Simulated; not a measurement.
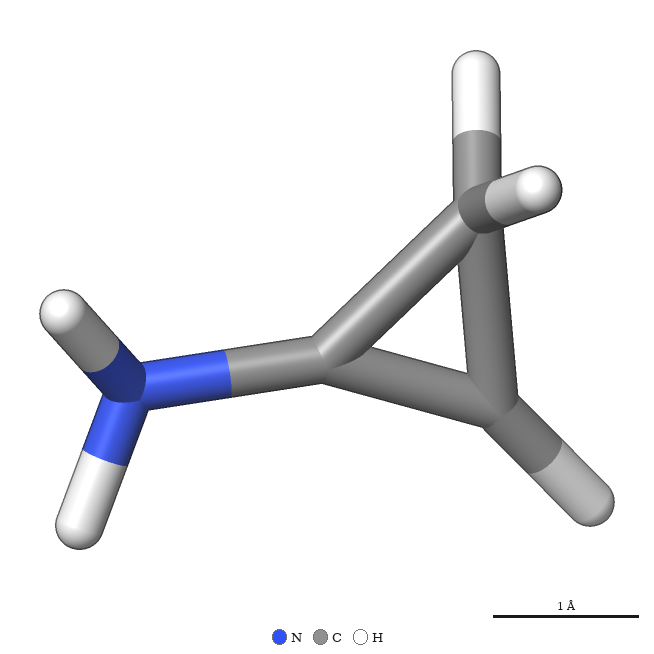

Figure made from data computed with an electronic-structure code.

Rendered structure (stick style).

### Give the formula.

C₃H₅N, 9 atoms: 3 carbon, 5 hydrogen and 1 nitrogen.

### Count the bonded pairs by element.

3 C–C, 3 C–H, 2 N–H, 1 C–N. Sticks follow a distance rule.

Timing: the run behind this (9 atoms in its input) took 10 s of wall time on 2 threads of Intel Xeon 6975P-C. The host was shared with other jobs. The program was a development build.
